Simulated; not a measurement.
# Infrared lines of HfC

HfC (space group F4̄3m, No. 216), with a = 4.996 Å. The modes were computed with PBEsol from force constants that density-functional perturbation theory gave on 4 × 4 × 4 wavevectors (a plane-wave cutoff of 420 eV and 12 × 12 × 12 k-points), at the computed lattice constants. Each line is drawn with a width of 8 cm⁻¹, chosen for the plot; the lines are those of transverse modes, and the longitudinal ones of polar modes lie higher.

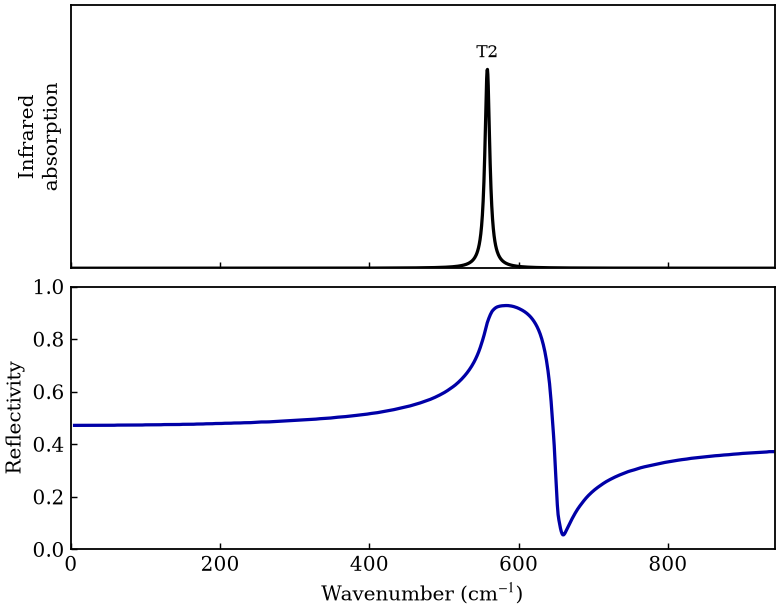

With two atoms in the primitive cell there are 3 optical modes. The two transverse ones lie at 558.1 cm⁻¹; the longitudinal one is lifted by its electric field. More than 80 % of the light is reflected from about 550 to 630 cm⁻¹: the reststrahlen band. The reflectivity treats each mode as an oscillator whose damping is assumed to be 2 % of its frequency.

This is a hypothetical crystal: its structure was drawn up for calculations, not measured.

Cost of the run (DFPT phonons, PBEsol, HfC, 2 atoms, k-mesh 12×12×12, cutoff 420 eV, q-mesh 4×4×4): 4.2 min of wall time on 4 threads of Arm Neoverse V2, shared host.
